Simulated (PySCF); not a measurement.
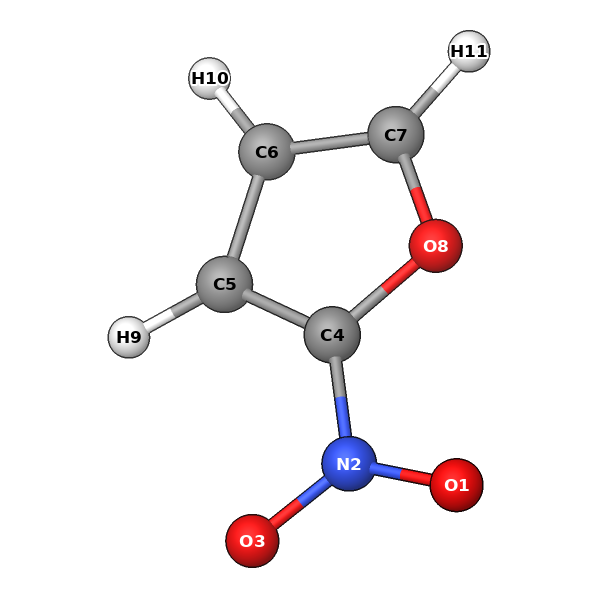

The computed structure is the end point of a PBE0-D3(BJ)/def2-SVP optimisation. No frequency run is at hand to confirm it as a minimum. Properties computed with delta-SCF UKS SCAN, pcX-2 on the ionised atom, pcseg-1 elsewhere, spin-free X2C (PySCF 2.14.0).

Give the core-electron binding energies (to vacuum) of O1 1s, N2 1s, C4 1s, C5 1s, C6 1s, C7 1s, O8 1s.

| atom | level | binding energy (eV) |
| --- | --- | --- |
| O1 | 1s | 538.4 |
| N2 | 1s | 411.9 |
| C4 | 1s | 293.4 |
| C5 | 1s | 291.7 |
| C6 | 1s | 291.5 |
| C7 | 1s | 292.7 |
| O8 | 1s | 541.2 |

The PySCF run behind this (11 atoms in its input) took 41 s of wall time on one thread of Arm Neoverse V2, with a peak memory of 0.57 GiB. The host was shared, so the time is rough.
